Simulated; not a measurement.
# Ca on Cu(111): change of the work function

How does one ordered layer of Ca (fcc site) change the work function of Cu(111), and what dipole does each adsorbate carry?

Main program and level: unnamed code; plane-wave DFT, PBE, built-in PAW.

## Step 1: Starting point

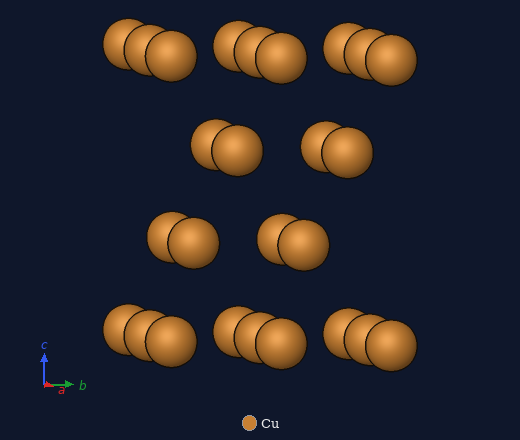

The cell as given, from the side, with the c axis up (copper orange). 2×2×1 cells are drawn. Some periodic images of atoms are drawn too.

The cell holds 4 atoms: 4 Cu. Its edges and angles: a = 2.553 Å, b = 2.553 Å, c = 24.253 Å, α = 90.0°, β = 90.0°, γ = 60.0°. Vacuum lies along c.

## Step 2: The clean slab

The bare slab comes first, as the zero from which every change is counted. The two lowest layers are held at bulk places and the upper ones relax. The dipole correction removes the false field that a one-sided slab makes across the periodic vacuum, so each face gets a flat vacuum level of its own.

input.yaml reads:

```yaml
crystal:
  lattice:
    - [2.5526554801, 0.0, 0.0]
    - [1.27632774, 2.2106644929, 0.0]
    - [0.0, 0.0, 24.2527034153]
  atoms:
    - { symbol: Cu, position: [0.0, 0.0, 0.3710926508] }
    - { symbol: Cu, position: [0.3333333333, 0.3333333333, 0.4570308836] }
    - { symbol: Cu, position: [0.6666666667, 0.6666666667, 0.5429691164] }
    - { symbol: Cu, position: [0.0, 0.0, 0.6289073492] }
kpoints:
  mp_grid: { grid: [12, 12, 1] }
hamiltonian:
  xc: pbe
scf:
  occupations: { method: fermi_dirac, width: 0.1 }
  convergence: { dr2_threshold: 1.0e-08 }
efield:
  axis: 3
  dipole_correction: true
  ramp_position: 0.97
  ramp_width: 0.06
relax:
  f_tol: 0.02
  max_steps: 60
  constraints: [{ sites: [0, 1] }]
output:
  write_potential: true
  write_density: true
  volumetric_format: npy
```

Started as:

```bash
$ dft run input.yaml --threads 4 --pin off --max-ram 6144MiB --backend cpu --events-out ev --progress --plain --runs-dir out
```

Numbers of over 12 decimals in the logs are rounded to 6 here.

The program printed:

```text
Engine: dft, aarch64-unknown-linux-gnu
Pseudopotentials: kind: paw
Pseudopotential: Cu, paw, valence charge 19, recommended cutoff 420 eV (normal), Cu.paw
Functional definition: PBE
  parameter kappa = 0.804
  parameter beta = 0.066725
  exchange = pbe_x(kappa = kappa, mu = beta*pi^2/3)
  correlation = pbe_c(beta = beta)
Crystal: 4 atoms, lattice volume = 136.860 Å³
Basis set: ecut = 420 eV, 2739 PW (Γ), exchange–correlation on 36×36×360 points (8 copies of the dense FFT grid, shifted against one another)
Bands: 46, of which v1, the nominal top of the filled ones, is band 38 counted from 1 (37 counted from 0)
Symmetry: 6 space group operations
k-points: 19 of 144 (time reversal used)
Non-local potential: Cu, projectors of the file, l = 0: 3, l = 1: 2, l = 2: 3, l = 3: 1
PAW form: soft (Blöchl's): semilocal exchange-correlation on the pseudo side does not see the compensation charge
PAW one-centre angular grid: Cu, 590 points (default); XC on 64 Gauss nodes
Initial density: superposition of atomic densities (neutral atoms: chi_scale 0, normalization atom), corrected by the library's trained network
Initial wavefunctions: pseudopotential atomic-orbital guess
Functional: x = pbe(κ = 0.804, μ = 0.219515), c = pbe(β = 0.066725)
SCF iter   1: F=—  HF=-26499.782585 eV  |F-HF|=—  |Δ(HF+E_count)|=         —  Δρ=1.47e-3  dr2=6.66e-3  ethr=1.77e-3  p=0.000 e·Å  D=5.28e-14 V/Å  ΔV_dip=-0.00 eV  dr2_dipole=2.85e-8  V_vac-E_F(+/−)=4.73/4.73 eV  ⟨swp⟩=8.5  Hψ=3842  notcnv=0  defer=14
efield: sawtooth ramp at fractional position 0.9700 (set: `efield.ramp_position`, or a place that a band, a saddle search or an elastic batch's reference lends), width 0.0600; the density the first Hamiltonian is built on has a dipole p = 0.000 e·Å; the dipole correction subtracts the counter field D = 5.28e-14 V/Å, which shifts the + side's vacuum level by -0.00 eV against the − side's; the planar-averaged density in the ramp window peaks in size at 4.1e-5 e/Å³
preconditioner: auto → LDOS  [insulator: Δε(μ)=0.354 eV  Ē_g=8.430 eV  σ=0.100 eV  W_gap=0.62  n_scr=18 (ndim 8)  ℏωp=21.1 eV  f_vac=0.614  D(μ)=1.13/eV (n_scr^D=8)  ε∞_Penn≈7.2  β→1.0]
SCF iter   2: F=—  HF=-26499.789730 eV  |F-HF|=—  |Δ(HF+E_count)|=   7.15e-3  Δρ=2.64e-3  dr2=1.12e-2  ethr=8.77e-6  p=0.000 e·Å  D=7.48e-6 V/Å  ΔV_dip=-0.00 eV  dr2_dipole=6.78e-8  V_vac-E_F(+/−)=4.82/4.82 eV  ⟨swp⟩=2.9  Hψ=2151  notcnv=0  defer=27
SCF iter   3: F=—  HF=-26499.788157 eV  |F-HF|=—  |Δ(HF+E_count)|=   1.57e-3  Δρ=2.15e-3  dr2=3.58e-3  ethr=8.77e-6  p=-0.000 e·Å  D=-6.60e-6 V/Å  ΔV_dip=0.00 eV  dr2_dipole=3.87e-9  V_vac-E_F(+/−)=4.78/4.78 eV  ⟨swp⟩=2.0  Hψ=1532  notcnv=0  defer=27
SCF iter   4: F=—  HF=-26499.787332 eV  |F-HF|=—  |Δ(HF+E_count)|=   8.24e-4  Δρ=2.43e-4  dr2=1.31e-4  ethr=4.72e-6  p=-0.000 e·Å  D=-1.36e-6 V/Å  ΔV_dip=0.00 eV  dr2_dipole=1.44e-9  V_vac-E_F(+/−)=4.77/4.77 eV  ⟨swp⟩=2.0  Hψ=1282  notcnv=0  defer=27
SCF iter   5: F=—  HF=-26499.787315 eV  |F-HF|=—  |Δ(HF+E_count)|=   1.71e-5  Δρ=1.75e-4  dr2=3.18e-5  ethr=1.73e-7  p=-0.000 e·Å  D=-7.63e-8 V/Å  ΔV_dip=0.00 eV  dr2_dipole=4.91e-13  V_vac-E_F(+/−)=4.78/4.78 eV  ⟨swp⟩=2.1  Hψ=1339  notcnv=0  defer=27
SCF iter   6: F=—  HF=-26499.787332 eV  |F-HF|=—  |Δ(HF+E_count)|=   1.71e-5  Δρ=1.60e-4  dr2=2.49e-5  ethr=4.18e-8  p=0.000 e·Å  D=1.03e-7 V/Å  ΔV_dip=-0.00 eV  dr2_dipole=2.58e-12  V_vac-E_F(+/−)=4.78/4.78 eV  ⟨swp⟩=2.3  Hψ=1426  notcnv=0  defer=27
SCF iter   7: F=—  HF=-26499.787333 eV  |F-HF|=—  |Δ(HF+E_count)|=   5.61e-7  Δρ=5.82e-5  dr2=3.29e-6  ethr=3.27e-8  p=0.000 e·Å  D=6.31e-8 V/Å  ΔV_dip=-0.00 eV  dr2_dipole=1.99e-12  V_vac-E_F(+/−)=4.78/4.78 eV  ⟨swp⟩=2.3  Hψ=1131  notcnv=0  defer=27
SCF iter   8: F=—  HF=-26499.787328 eV  |F-HF|=—  |Δ(HF+E_count)|=   4.62e-6  Δρ=1.25e-5  dr2=1.97e-7  ethr=4.33e-9  p=-0.000 e·Å  D=-1.65e-8 V/Å  ΔV_dip=0.00 eV  dr2_dipole=1.97e-13  V_vac-E_F(+/−)=4.78/4.78 eV  ⟨swp⟩=2.1  Hψ=1227  notcnv=0  defer=27
SCF iter   9: F=-26499.787329 eV  HF=-26499.787329 eV  |F-HF|=4.40e-9  |Δ(HF+E_count)|=   1.91e-7  Δρ=2.14e-6  dr2=4.91e-9  ethr=1.32e-11  p=0.000 e·Å  D=1.41e-7 V/Å  ΔV_dip=-0.00 eV  dr2_dipole=3.27e-12  V_vac-E_F(+/−)=4.79/4.79 eV  ⟨swp⟩=8.3  Hψ=6785  notcnv=0
SCF 1 converged in 9 iterations: F = -26499.787329 eV  dr2 = 4.91e-9
  greatest PAW one-centre occupation: 1.000 electrons in one spin orbital (limit 2), on the Cu atom at site 3 (counted from 0), in its partial waves of l = 0
relax step   1: F+E_penalty+E_count = -26499.78732861 eV  Δ(F+E_penalty+E_count) = +0.000e0 eV  max|allowed force component| = 1.263e-2 eV/Å  Δτ_max = 0.0000 Å  (9 SCF iters, accepted)
NSCF: frozen V_eff on 19 k-points
the band table was solved once a step of the walk had ended and its energy, with any forces and stress, was formed, with the checks that follow a solve (4566 applications of the Hamiltonian). They found nothing against the state; the energy, forces and stress were not computed again (output.eigenvalues in the input reference)
WARN: The input density's exchange-correlation potential varies sharply where the density is thin. Do not read a vacuum level from v_tot or v_xc, or from such a field of the output density. On a cell that repeats whose density bears no net charge and no dipole along the vacuum's axis use v_es (v_loc + v_h of the components); under efield.dipole_correction with no amplitude use v_es + v_field, which holds any external [...]
SCF converged after 9 iterations
Free energy (F): -26499.787329 eV
Harris-Foulkes:  -26499.787329 eV  (|F-HF|=4.40e-9)
Internal energy: -26499.748950 eV  (E = F + TS)
E sigma→0 (E₀):  -26499.768139 eV
Entropy (-TS):   -0.038378 eV (-9.595 meV/atom)
Fermi energy:    2.702448 eV
Dipole field:    D = -0.000003 V/Å  (p = -0.000002 e·Å, saw-weighted, corrected)
Work function:   Φ+ = 4.7859 eV   Φ− = 4.7858 eV
Levels:          The Fermi level and band energies are counted from a zero that moves with the ramp; work functions are not
--- Per-component energies (eV) ---
  E_band       = -2495.104472
  E_kinetic    = 1198.592197
  E_local      = -181627.940557  (includes V_loc(G=0)·N_el)
  E_nonlocal   = 1563.718188
  E_hartree    = 89322.477451
  E_xc         = -355.976174
  E_vxc        = -459.154348  (∫ρ·V_xc dr)
  E_paw        = -6655.772125  (= ΣΔE_a)
  E_vpaw       = -1815.295425  (= ΣTr[D̂ρ^β])
  E_aug_tail   = 0.001085  (compensation charges beyond the density's cutoff)
  E_efield     = 0.000000  (sawtooth field / dipole correction)
  E_vefield    = 0.000000  (∫n·V_field dr)
  E_ewald      = 70055.150985
  E_smearing   = -0.038378  (= −TS)
  E_closure    = -0.000000  (closes the sum)
  Σ components = -26499.787329   (vs F -26499.787329, Δ=0.00e0)
--- Forces (eV/Å), atoms counted from 1 ---
  atom   1  Cu     0.00000000     0.00000000     0.01262860
  atom   2  Cu     0.00000000     0.00000000     0.00864278
  atom   3  Cu    -0.00000000     0.00000000    -0.00864300
  atom   4  Cu    -0.00000000    -0.00000000    -0.01263042
  max |Σ_I F_I| component: 2.04e-6 eV/Å
--- Band table (eV; the first three rows and the last of 19) ---
  k-point 0: bands = [... 34 lower, 0.7015, 0.9883, 0.9883, 1.1278, 1.1278, 1.4792, 2.4508, 6.9317, ... 4 higher]
  k-point 1: bands = [... 34 lower, 0.7069, 0.7722, 0.9591, 0.9858, 1.1309, 1.9111, 3.0010, 7.1104, ... 4 higher]
  k-point 2: bands = [... 34 lower, 0.6428, 0.7099, 0.9780, 1.1384, 1.2113, 2.6414, 4.1277, 7.6456, ... 4 higher]
  k-point 18: bands = [... 34 lower, 1.0442, 1.0505, 6.1270, 6.3749, 6.3749, 7.1516, 7.1516, 7.9011, ... 4 higher]
--- Relaxed structure (1 steps of the walk, 1 accepted, 0 SCFs on fresh bases) ---
  F+E_penalty+E_count = -26499.78732861 eV   max|allowed force component| = 1.263e-2 eV/Å
  atoms:
    - { symbol: Cu, position: [0.0, 0.0, 0.3710926508] }
    - { symbol: Cu, position: [0.333333, 0.333333, 0.4570308836] }
    - { symbol: Cu, position: [0.666667, 0.666667, 0.5429691164] }
    - { symbol: Cu, position: [0.0, 0.0, 0.6289073492] }
```

It took 7.8 s on 4 threads of Arm Neoverse N1, shared host; peak memory 0.47 GiB; 29 s of CPU time.

No atom moved by 0.005 Å in the relaxation.

Numbers from this step:

| Quantity | Value |
| --- | --- |
| energy at zero smearing | -26499.7681 eV |
| work function, upper face | 4.786 eV |
| dipole along the normal | -2.12e-6 e·Å |

Running mean over 2.084 Å of the planar mean; the ramp of the sawtooth is left out. Table of electron's electrostatic potential energy less the Fermi level by z:

```tsv
z (Å)	electron's electrostatic potential energy less the Fermi level (eV)
3	4.79
4	4.79
5	4.78
6	4.73
7	4.11
8	-2.75
9	-8.54
10	-8.78
11	-8.83
12	-8.81
13	-8.82
14	-8.79
15	-8.69
16	-5.25
17	3.41
18	4.68
19	4.78
20	4.79
21	4.79
```

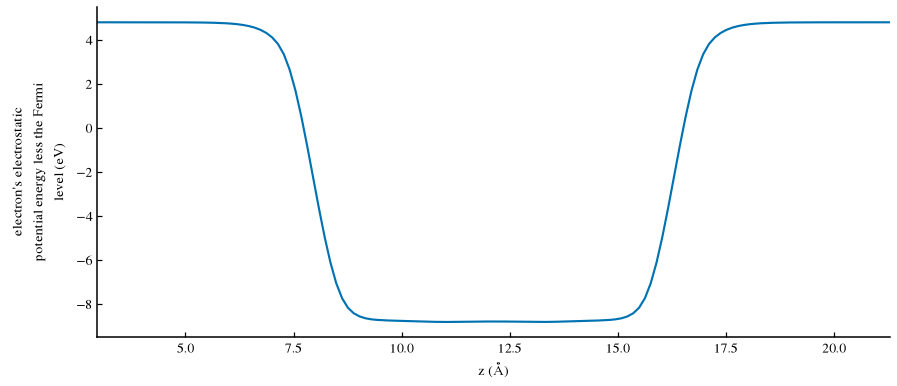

Electron's electrostatic potential energy less the Fermi level against z.

The work function of the upper face is 4.79 eV.

(Part 1 of 3 ends here.)

[Logs are printed without paths, hosts, clocks, repeated set-up lines and the standing remarks that a program may print on its own settings, such as how far it seeks lower states.]

[Hosts, paths, dates, database ids (printed as entryN), source tags and the programs' standing remarks are cut or masked in the printed files.]

[Maps of the electrostatic potential energy from the program leave out the sawtooth potential of an applied field or a dipole correction, so their vacuum need not be flat; planar profiles and work functions include it.]
